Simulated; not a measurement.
# CH$_{4}$BF: molecular dynamics (part 1 of 4)

System: CH$_{4}$BF.
Method: RKS PBE-D4/def2-SVP.

It belongs to a series of runs on one base structure; here: dynamics from the start.

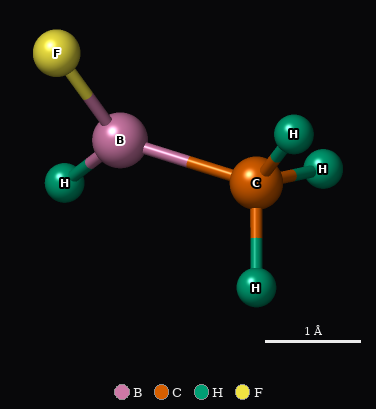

Fig. 1: The structure as given in the input (ball-and-stick view, seen at a tilt).

## Summary

| quantity | value |
| --- | --- |
| outcome | finished |
| mean temperature over the second half | 532 K |
| trajectory | 166 steps, 41.5 fs |
| ensemble | nve |
| temperature in the input | 1000.0 K |
| time step | 0.25 fs |
| potential energy (last step) | −4487.7736 eV |
| mean-field energy (last step) | −4487.7042 eV |
| largest force (length of the vector) (last step) | 3.316 eV/Å |
| hardware | 1 thread of Arm Neoverse V2, 128 GiB of memory available, shared host |
| wall time | 3.2 min |
| peak memory | 0.099 GiB |

## Notes

So short a trajectory is not equilibrated.

## Input file
```yaml
crystal:
  periodic: [false, false, false]
  atoms:
    - { symbol: B, position_ang: [0.00207, 0.012503, 0.02394] }
    - { symbol: C, position_ang: [0.026915, -0.013225, 1.586137] }
    - { symbol: H, position_ang: [-0.857794, -0.571844, 1.963729] }
    - { symbol: H, position_ang: [0.94647, -0.44781, 2.023615] }
    - { symbol: H, position_ang: [-0.104513, 1.022092, 1.971685] }
    - { symbol: F, position_ang: [1.040803, -0.441977, -0.685736] }
    - { symbol: H, position_ang: [-0.94135, 0.440261, -0.62687] }
basis:
  gaussian: { orbitals: def2-SVP }
hamiltonian:
  xc: pbe
  dispersion: d4
md:
  timestep: 0.25
  n_steps: 166
  ensemble: nve
  temperature: 1000.0
  initial_velocities: maxwell_boltzmann
  seed: 501181
```

Launch command:
```bash
dft run input.yaml --threads 1 --pin off --max-ram 2048MiB --backend cpu --events-out ev --progress --plain --runs-dir out
```

## Log
```
Engine: dft, aarch64-unknown-linux-gnu
Functional definition: PBE
  parameter kappa = 0.804
  parameter beta = 0.06672455060314922
  exchange = pbe_x(kappa = kappa, mu = beta*pi^2/3)
  correlation = pbe_c(beta = beta)
692 factors; their error is unknown
mean field evaluation 1: about -4481.7575 eV, gradient 5.2e1 eV
mean field evaluation 2: about -4475.7134 eV, gradient 6.8e1 eV
mean field evaluation 4: about -4488.0029 eV, gradient 4.8e0 eV
mean field evaluation 8: about -4488.0416 eV, gradient 3.0e-2 eV
mean field evaluation 16: about -4488.0155 eV, gradient 2.8e-5 eV
mean field -4488.01546590 eV, -164.9315262857 hartree, gradient 2.8e-5 eV, S^2 0.000000; 0 other end points of the search recorded, 0 dependent functions left out
the calculation of the forces begins
reference -4488.01549446 eV, -164.9315273353 hartree; 12, 12 occupied and 50, 50 virtual orbitals, 692 factors
md step     0: t =     0.00 fs  T =  1000.0 K  F+E_penalty+E_count = -4488.08406547 eV  E_kin = 0.646300 eV  conserved = -4487.43776548 eV  (23 SCF iters)
these checks for a lower state are left out or cut short: starts, cluster_reference, orbital_swaps, neighbouring_geometries, increment
692 factors; their error is unknown
mean field -4488.00920231 eV, -164.9312961031 hartree, gradient 1.1e-5 eV, S^2 0.000000; 0 other end points of the search recorded, 0 dependent functions left out
the calculation of the forces begins
reference -4488.00923092 eV, -164.9312971542 hartree; 12, 12 occupied and 50, 50 virtual orbitals, 692 factors
md step     1: t =     0.25 fs  T =   990.4 K  F+E_penalty+E_count = -4488.07784553 eV  E_kin = 0.640105 eV  conserved = -4487.43774048 eV  (27 SCF iters)
[... from here on the SCF iterations and repeated set-up lines of each step are left out, up to the last step ...]
md step     2: t =     0.50 fs  T =   962.2 K  F+E_penalty+E_count = -4488.05951696 eV  E_kin = 0.621852 eV  conserved = -4487.43766537 eV  (27 SCF iters)
md step     3: t =     0.75 fs  T =   917.1 K  F+E_penalty+E_count = -4488.03027376 eV  E_kin = 0.592727 eV  conserved = -4487.43754631 eV  (28 SCF iters)
md step     4: t =     1.00 fs  T =   858.1 K  F+E_penalty+E_count = -4487.99200807 eV  E_kin = 0.554616 eV  conserved = -4487.43739221 eV  (28 SCF iters)
md step     5: t =     1.25 fs  T =   789.0 K  F+E_penalty+E_count = -4487.94716603 eV  E_kin = 0.509951 eV  conserved = -4487.43721507 eV  (29 SCF iters)
md step     6: t =     1.50 fs  T =   714.1 K  F+E_penalty+E_count = -4487.89855657 eV  E_kin = 0.461527 eV  conserved = -4487.43702939 eV  (28 SCF iters)
md step     7: t =     1.75 fs  T =   637.9 K  F+E_penalty+E_count = -4487.84912176 eV  E_kin = 0.412271 eV  conserved = -4487.43685102 eV  (28 SCF iters)
md step     8: t =     2.00 fs  T =   564.7 K  F+E_penalty+E_count = -4487.80168708 eV  E_kin = 0.364992 eV  conserved = -4487.43669541 eV  (28 SCF iters)
md step     9: t =     2.25 fs  T =   498.4 K  F+E_penalty+E_count = -4487.75871874 eV  E_kin = 0.322143 eV  conserved = -4487.43657546 eV  (29 SCF iters)
md step    10: t =     2.50 fs  T =   441.9 K  F+E_penalty+E_count = -4487.72212175 eV  E_kin = 0.285622 eV  conserved = -4487.43649942 eV  (28 SCF iters)
md step    11: t =     2.75 fs  T =   397.1 K  F+E_penalty+E_count = -4487.69310956 eV  E_kin = 0.256640 eV  conserved = -4487.43646961 eV  (29 SCF iters)
md step    12: t =     3.00 fs  T =   364.7 K  F+E_penalty+E_count = -4487.67216505 eV  E_kin = 0.235683 eV  conserved = -4487.43648235 eV  (28 SCF iters)
md step    13: t =     3.25 fs  T =   344.4 K  F+E_penalty+E_count = -4487.65909397 eV  E_kin = 0.222565 eV  conserved = -4487.43652911 eV  (27 SCF iters)
md step    14: t =     3.50 fs  T =   335.1 K  F+E_penalty+E_count = -4487.65315324 eV  E_kin = 0.216555 eV  conserved = -4487.43659874 eV  (29 SCF iters)
md step    15: t =     3.75 fs  T =   335.0 K  F+E_penalty+E_count = -4487.65322220 eV  E_kin = 0.216542 eV  conserved = -4487.43667975 eV  (28 SCF iters)
md step    16: t =     4.00 fs  T =   342.3 K  F+E_penalty+E_count = -4487.65798076 eV  E_kin = 0.221218 eV  conserved = -4487.43676242 eV  (26 SCF iters)
md step    17: t =     4.25 fs  T =   354.7 K  F+E_penalty+E_count = -4487.66606347 eV  E_kin = 0.229223 eV  conserved = -4487.43684002 eV  (29 SCF iters)
md step    18: t =     4.50 fs  T =   370.2 K  F+E_penalty+E_count = -4487.67616989 eV  E_kin = 0.239261 eV  conserved = -4487.43690913 eV  (28 SCF iters)
md step    19: t =     4.75 fs  T =   387.1 K  F+E_penalty+E_count = -4487.68712588 eV  E_kin = 0.250157 eV  conserved = -4487.43696918 eV  (28 SCF iters)
md step    20: t =     5.00 fs  T =   403.7 K  F+E_penalty+E_count = -4487.69790161 eV  E_kin = 0.260880 eV  conserved = -4487.43702147 eV  (28 SCF iters)
md step    21: t =     5.25 fs  T =   418.6 K  F+E_penalty+E_count = -4487.70760023 eV  E_kin = 0.270532 eV  conserved = -4487.43706812 eV  (27 SCF iters)
md step    22: t =     5.50 fs  T =   430.6 K  F+E_penalty+E_count = -4487.71543354 eV  E_kin = 0.278323 eV  conserved = -4487.43711091 eV  (29 SCF iters)
md step    23: t =     5.75 fs  T =   438.7 K  F+E_penalty+E_count = -4487.72070102 eV  E_kin = 0.283551 eV  conserved = -4487.43715048 eV  (29 SCF iters)
md step    24: t =     6.00 fs  T =   441.9 K  F+E_penalty+E_count = -4487.72278486 eV  E_kin = 0.285599 eV  conserved = -4487.43718578 eV  (28 SCF iters)
md step    25: t =     6.25 fs  T =   439.4 K  F+E_penalty+E_count = -4487.72116938 eV  E_kin = 0.283956 eV  conserved = -4487.43721384 eV  (28 SCF iters)
md step    26: t =     6.50 fs  T =   430.5 K  F+E_penalty+E_count = -4487.71548785 eV  E_kin = 0.278258 eV  conserved = -4487.43722993 eV  (29 SCF iters)
md step    27: t =     6.75 fs  T =   415.2 K  F+E_penalty+E_count = -4487.70559391 eV  E_kin = 0.268366 eV  conserved = -4487.43722818 eV  (29 SCF iters)
md step    28: t =     7.00 fs  T =   393.7 K  F+E_penalty+E_count = -4487.69164838 eV  E_kin = 0.254446 eV  conserved = -4487.43720263 eV  (28 SCF iters)
md step    29: t =     7.25 fs  T =   366.8 K  F+E_penalty+E_count = -4487.67420514 eV  E_kin = 0.237057 eV  conserved = -4487.43714835 eV  (29 SCF iters)
md step    30: t =     7.50 fs  T =   336.1 K  F+E_penalty+E_count = -4487.65427572 eV  E_kin = 0.217212 eV  conserved = -4487.43706358 eV  (29 SCF iters)
md step    31: t =     7.75 fs  T =   303.9 K  F+E_penalty+E_count = -4487.63334602 eV  E_kin = 0.196395 eV  conserved = -4487.43695101 eV  (29 SCF iters)
md step    32: t =     8.00 fs  T =   273.1 K  F+E_penalty+E_count = -4487.61332311 eV  E_kin = 0.176504 eV  conserved = -4487.43681887 eV  (28 SCF iters)
md step    33: t =     8.25 fs  T =   247.1 K  F+E_penalty+E_count = -4487.59639758 eV  E_kin = 0.159717 eV  conserved = -4487.43668091 eV  (29 SCF iters)
md step    34: t =     8.50 fs  T =   229.4 K  F+E_penalty+E_count = -4487.58482347 eV  E_kin = 0.148269 eV  conserved = -4487.43655485 eV  (29 SCF iters)
md step    35: t =     8.75 fs  T =   223.1 K  F+E_penalty+E_count = -4487.58064030 eV  E_kin = 0.144181 eV  conserved = -4487.43645955 eV  (25 SCF iters)
md step    36: t =     9.00 fs  T =   230.5 K  F+E_penalty+E_count = -4487.58538143 eV  E_kin = 0.148970 eV  conserved = -4487.43641124 eV  (28 SCF iters)
md step    37: t =     9.25 fs  T =   252.8 K  F+E_penalty+E_count = -4487.59982514 eV  E_kin = 0.163405 eV  conserved = -4487.43642004 eV  (28 SCF iters)
md step    38: t =     9.50 fs  T =   289.9 K  F+E_penalty+E_count = -4487.62384082 eV  E_kin = 0.187353 eV  conserved = -4487.43648778 eV  (28 SCF iters)
md step    39: t =     9.75 fs  T =   340.0 K  F+E_penalty+E_count = -4487.65636263 eV  E_kin = 0.219755 eV  conserved = -4487.43660785 eV  (28 SCF iters)
md step    40: t =    10.00 fs  T =   400.3 K  F+E_penalty+E_count = -4487.69549372 eV  E_kin = 0.258727 eV  conserved = -4487.43676675 eV  (29 SCF iters)
md step    41: t =    10.25 fs  T =   466.9 K  F+E_penalty+E_count = -4487.73871591 eV  E_kin = 0.301769 eV  conserved = -4487.43694718 eV  (29 SCF iters)
md step    42: t =    10.50 fs  T =   535.4 K  F+E_penalty+E_count = -4487.78316113 eV  E_kin = 0.346030 eV  conserved = -4487.43713089 eV  (28 SCF iters)
md step    43: t =    10.75 fs  T =   601.3 K  F+E_penalty+E_count = -4487.82589874 eV  E_kin = 0.388598 eV  conserved = -4487.43730117 eV  (29 SCF iters)
md step    44: t =    11.00 fs  T =   660.3 K  F+E_penalty+E_count = -4487.86420136 eV  E_kin = 0.426757 eV  conserved = -4487.43744415 eV  (29 SCF iters)
md step    45: t =    11.25 fs  T =   709.0 K  F+E_penalty+E_count = -4487.89576711 eV  E_kin = 0.458218 eV  conserved = -4487.43754945 eV  (28 SCF iters)
md step    46: t =    11.50 fs  T =   744.7 K  F+E_penalty+E_count = -4487.91888807 eV  E_kin = 0.481278 eV  conserved = -4487.43761001 eV  (28 SCF iters)
md step    47: t =    11.75 fs  T =   765.8 K  F+E_penalty+E_count = -4487.93256374 eV  E_kin = 0.494941 eV  conserved = -4487.43762225 eV  (28 SCF iters)
md step    48: t =    12.00 fs  T =   772.0 K  F+E_penalty+E_count = -4487.93655850 eV  E_kin = 0.498972 eV  conserved = -4487.43758613 eV  (27 SCF iters)
md step    49: t =    12.25 fs  T =   764.2 K  F+E_penalty+E_count = -4487.93140107 eV  E_kin = 0.493896 eV  conserved = -4487.43750546 eV  (28 SCF iters)
md step    50: t =    12.50 fs  T =   744.1 K  F+E_penalty+E_count = -4487.91832215 eV  E_kin = 0.480934 eV  conserved = -4487.43738817 eV  (27 SCF iters)
md step    51: t =    12.75 fs  T =   714.7 K  F+E_penalty+E_count = -4487.89912739 eV  E_kin = 0.461881 eV  conserved = -4487.43724615 eV  (28 SCF iters)
md step    52: t =    13.00 fs  T =   679.1 K  F+E_penalty+E_count = -4487.87600932 eV  E_kin = 0.438915 eV  conserved = -4487.43709438 eV  (27 SCF iters)
md step    53: t =    13.25 fs  T =   641.1 K  F+E_penalty+E_count = -4487.85131268 eV  E_kin = 0.414363 eV  conserved = -4487.43694921 eV  (26 SCF iters)
md step    54: t =    13.50 fs  T =   604.1 K  F+E_penalty+E_count = -4487.82727985 eV  E_kin = 0.390454 eV  conserved = -4487.43682598 eV  (28 SCF iters)
md step    55: t =    13.75 fs  T =   571.1 K  F+E_penalty+E_count = -4487.80581245 eV  E_kin = 0.369076 eV  conserved = -4487.43673627 eV  (28 SCF iters)
md step    56: t =    14.00 fs  T =   544.0 K  F+E_penalty+E_count = -4487.78828849 eV  E_kin = 0.351602 eV  conserved = -4487.43668691 eV  (27 SCF iters)
md step    57: t =    14.25 fs  T =   524.2 K  F+E_penalty+E_count = -4487.77546090 eV  E_kin = 0.338783 eV  conserved = -4487.43667773 eV  (27 SCF iters)
md step    58: t =    14.50 fs  T =   511.8 K  F+E_penalty+E_count = -4487.76745441 eV  E_kin = 0.330751 eV  conserved = -4487.43670313 eV  (28 SCF iters)
md step    59: t =    14.75 fs  T =   506.1 K  F+E_penalty+E_count = -4487.76384794 eV  E_kin = 0.327094 eV  conserved = -4487.43675365 eV  (28 SCF iters)
md step    60: t =    15.00 fs  T =   506.0 K  F+E_penalty+E_count = -4487.76381777 eV  E_kin = 0.326999 eV  conserved = -4487.43681837 eV  (28 SCF iters)
md step    61: t =    15.25 fs  T =   509.7 K  F+E_penalty+E_count = -4487.76630536 eV  E_kin = 0.329418 eV  conserved = -4487.43688711 eV  (28 SCF iters)
md step    62: t =    15.50 fs  T =   515.6 K  F+E_penalty+E_count = -4487.77017591 eV  E_kin = 0.333224 eV  conserved = -4487.43695210 eV  (27 SCF iters)
md step    63: t =    15.75 fs  T =   521.9 K  F+E_penalty+E_count = -4487.77434306 eV  E_kin = 0.337334 eV  conserved = -4487.43700859 eV  (28 SCF iters)
md step    64: t =    16.00 fs  T =   527.3 K  F+E_penalty+E_count = -4487.77784870 eV  E_kin = 0.340794 eV  conserved = -4487.43705471 eV  (27 SCF iters)
md step    65: t =    16.25 fs  T =   530.4 K  F+E_penalty+E_count = -4487.77989954 eV  E_kin = 0.342809 eV  conserved = -4487.43709067 eV  (28 SCF iters)
md step    66: t =    16.50 fs  T =   530.3 K  F+E_penalty+E_count = -4487.77987140 eV  E_kin = 0.342754 eV  conserved = -4487.43711774 eV  (28 SCF iters)
md step    67: t =    16.75 fs  T =   526.3 K  F+E_penalty+E_count = -4487.77729630 eV  E_kin = 0.340159 eV  conserved = -4487.43713724 eV  (28 SCF iters)
md step    68: t =    17.00 fs  T =   517.9 K  F+E_penalty+E_count = -4487.77184771 eV  E_kin = 0.334698 eV  conserved = -4487.43714965 eV  (27 SCF iters)
md step    69: t =    17.25 fs  T =   504.7 K  F+E_penalty+E_count = -4487.76333658 eV  E_kin = 0.326182 eV  conserved = -4487.43715412 eV  (28 SCF iters)
md step    70: t =    17.50 fs  T =   486.7 K  F+E_penalty+E_count = -4487.75172554 eV  E_kin = 0.314577 eV  conserved = -4487.43714838 eV  (28 SCF iters)
md step    71: t =    17.75 fs  T =   464.2 K  F+E_penalty+E_count = -4487.73716316 eV  E_kin = 0.300034 eV  conserved = -4487.43712900 eV  (28 SCF iters)
md step    72: t =    18.00 fs  T =   437.8 K  F+E_penalty+E_count = -4487.72003324 eV  E_kin = 0.282941 eV  conserved = -4487.43709219 eV  (25 SCF iters)
md step    73: t =    18.25 fs  T =   408.4 K  F+E_penalty+E_count = -4487.70100723 eV  E_kin = 0.263972 eV  conserved = -4487.43703502 eV  (28 SCF iters)
md step    74: t =    18.50 fs  T =   377.7 K  F+E_penalty+E_count = -4487.68108171 eV  E_kin = 0.244125 eV  conserved = -4487.43695686 eV  (28 SCF iters)
md step    75: t =    18.75 fs  T =   347.7 K  F+E_penalty+E_count = -4487.66157902 eV  E_kin = 0.224718 eV  conserved = -4487.43686084 eV  (28 SCF iters)
md step    76: t =    19.00 fs  T =   320.8 K  F+E_penalty+E_count = -4487.64409011 eV  E_kin = 0.207335 eV  conserved = -4487.43675481 eV  (28 SCF iters)
md step    77: t =    19.25 fs  T =   299.7 K  F+E_penalty+E_count = -4487.63034566 eV  E_kin = 0.193694 eV  conserved = -4487.43665145 eV  (28 SCF iters)
md step    78: t =    19.50 fs  T =   286.9 K  F+E_penalty+E_count = -4487.62201613 eV  E_kin = 0.185449 eV  conserved = -4487.43656681 eV  (28 SCF iters)
md step    79: t =    19.75 fs  T =   284.6 K  F+E_penalty+E_count = -4487.62046223 eV  E_kin = 0.183944 eV  conserved = -4487.43651773 eV  (28 SCF iters)
md step    80: t =    20.00 fs  T =   293.9 K  F+E_penalty+E_count = -4487.62647719 eV  E_kin = 0.189959 eV  conserved = -4487.43651819 eV  (28 SCF iters)
md step    81: t =    20.25 fs  T =   314.9 K  F+E_penalty+E_count = -4487.64007646 eV  E_kin = 0.203501 eV  conserved = -4487.43657543 eV  (28 SCF iters)
md step    82: t =    20.50 fs  T =   346.1 K  F+E_penalty+E_count = -4487.66039009 eV  E_kin = 0.223702 eV  conserved = -4487.43668774 eV  (28 SCF iters)
md step    83: t =    20.75 fs  T =   385.0 K  F+E_penalty+E_count = -4487.68569329 eV  E_kin = 0.248850 eV  conserved = -4487.43684361 eV  (28 SCF iters)
md step    84: t =    21.00 fs  T =   427.9 K  F+E_penalty+E_count = -4487.71358294 eV  E_kin = 0.276559 eV  conserved = -4487.43702412 eV  (28 SCF iters)
md step    85: t =    21.25 fs  T =   470.5 K  F+E_penalty+E_count = -4487.74127077 eV  E_kin = 0.304065 eV  conserved = -4487.43720605 eV  (27 SCF iters)
md step    86: t =    21.50 fs  T =   508.4 K  F+E_penalty+E_count = -4487.76594292 eV  E_kin = 0.328577 eV  conserved = -4487.43736580 eV  (27 SCF iters)
md step    87: t =    21.75 fs  T =   537.9 K  F+E_penalty+E_count = -4487.78512481 eV  E_kin = 0.347642 eV  conserved = -4487.43748306 eV  (28 SCF iters)
md step    88: t =    22.00 fs  T =   556.2 K  F+E_penalty+E_count = -4487.79699682 eV  E_kin = 0.359453 eV  conserved = -4487.43754359 eV  (27 SCF iters)
md step    89: t =    22.25 fs  T =   561.8 K  F+E_penalty+E_count = -4487.80062061 eV  E_kin = 0.363081 eV  conserved = -4487.43753992 eV  (28 SCF iters)
md step    90: t =    22.50 fs  T =   554.8 K  F+E_penalty+E_count = -4487.79605633 eV  E_kin = 0.358584 eV  conserved = -4487.43747207 eV  (25 SCF iters)
md step    91: t =    22.75 fs  T =   536.9 K  F+E_penalty+E_count = -4487.78436193 eV  E_kin = 0.347014 eV  conserved = -4487.43734749 eV  (27 SCF iters)
md step    92: t =    23.00 fs  T =   511.1 K  F+E_penalty+E_count = -4487.76747715 eV  E_kin = 0.330297 eV  conserved = -4487.43718028 eV  (28 SCF iters)
md step    93: t =    23.25 fs  T =   481.2 K  F+E_penalty+E_count = -4487.74800215 eV  E_kin = 0.311012 eV  conserved = -4487.43699019 eV  (28 SCF iters)
md step    94: t =    23.50 fs  T =   451.9 K  F+E_penalty+E_count = -4487.72888915 eV  E_kin = 0.292089 eV  conserved = -4487.43680061 eV  (27 SCF iters)
md step    95: t =    23.75 fs  T =   427.7 K  F+E_penalty+E_count = -4487.71307780 eV  E_kin = 0.276442 eV  conserved = -4487.43663591 eV  (28 SCF iters)
md step    96: t =    24.00 fs  T =   412.5 K  F+E_penalty+E_count = -4487.70311837 eV  E_kin = 0.266601 eV  conserved = -4487.43651760 eV  (27 SCF iters)
md step    97: t =    24.25 fs  T =   409.1 K  F+E_penalty+E_count = -4487.70083887 eV  E_kin = 0.264378 eV  conserved = -4487.43646075 eV  (28 SCF iters)
```
